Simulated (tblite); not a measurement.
Frequency calculation of AlCl3F (charge −1)

AlCl3F, charge −1, SMILES [F][Al-]([Cl])([Cl])[Cl], computed with GFN2-xTB harmonic vibrations, gas phase (tblite 0.8.0).

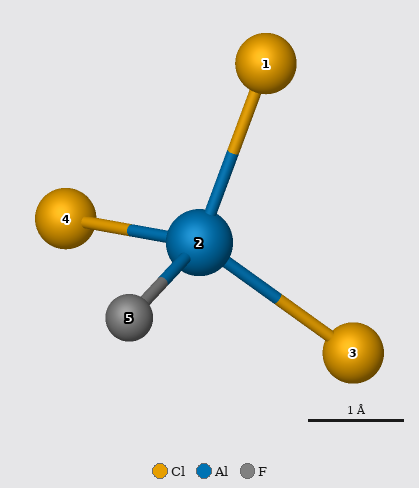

The input geometry (ball-and-stick view, seen at a tilt; atoms are numbered from 1 in the order of the input). Sticks mark near contacts. Bond lengths as drawn: Al–Cl 2.11 Å and Al–F 1.69 Å.

Input file
```
{"job": {"kind": "ir", "xc": "GFN2-xTB", "basis": "xTB"}, "charge": -1, "multiplicity": 1}
Cl     1.972134    -0.337804     0.323390
Al     0.050280     0.024208    -0.468212
Cl    -0.672664     1.876195     0.237868
Cl    -1.262168    -1.521182     0.115472
F      0.141803     0.069117    -2.156973
```

The first line tells a small driver script what to run in tblite; the rest is the geometry in Å.

Command:
```bash
OMP_NUM_THREADS=1 python <driver script> task.json out
```

The program's output
```
mode    cm-1     km/mol
  1     100.2      0.01
  2     100.3      0.01
  3     159.7      6.87
  4     180.6     28.89
  5     180.7     28.82
  6     347.9      1.86
  7     450.6    143.15
  8     450.7    143.24
  9     663.1    127.37
ZPE 15.754  H(298)-E 36.951  G(298)-E -68.233 kJ/mol  S 352.79 J/(mol K)
```

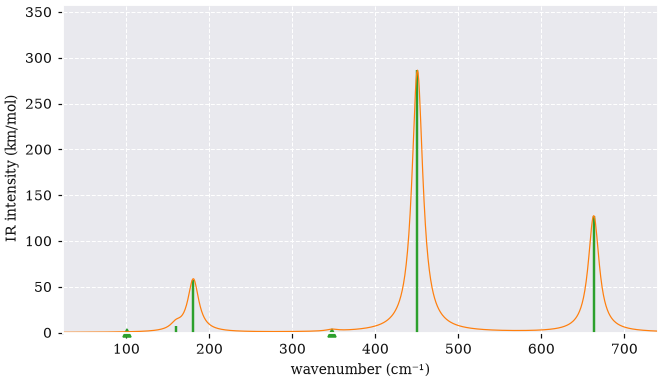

Harmonic infrared spectrum, unscaled: sticks (degenerate modes added up, dark ones marked on the axis) with a Lorentzian envelope of 16 cm⁻¹ full width, scaled to the tallest stick. 9 modes from 100 to 663 cm⁻¹, none imaginary. The strongest line is at 451 cm⁻¹ (286 km/mol). All modes, in cm⁻¹ (km/mol): 100 (0.0), 100 (0.0), 160 (6.9), 181 (29), 181 (29), 348 (1.9), 451 (143), 451 (143), 663 (127).

Key numbers

```csv
quantity,value
outcome,converged
total energy,−544.5553 eV
zero-point energy,3.7650 kcal/mol
hardware,"1 CPU thread, shared host"
peak memory,0.34 GiB
```

Timing: the GFN2-xTB harmonic vibrations run behind this (5 atoms in its input) took 0.15 s of wall time on one thread of Arm Neoverse V2. The machine was shared with other jobs.
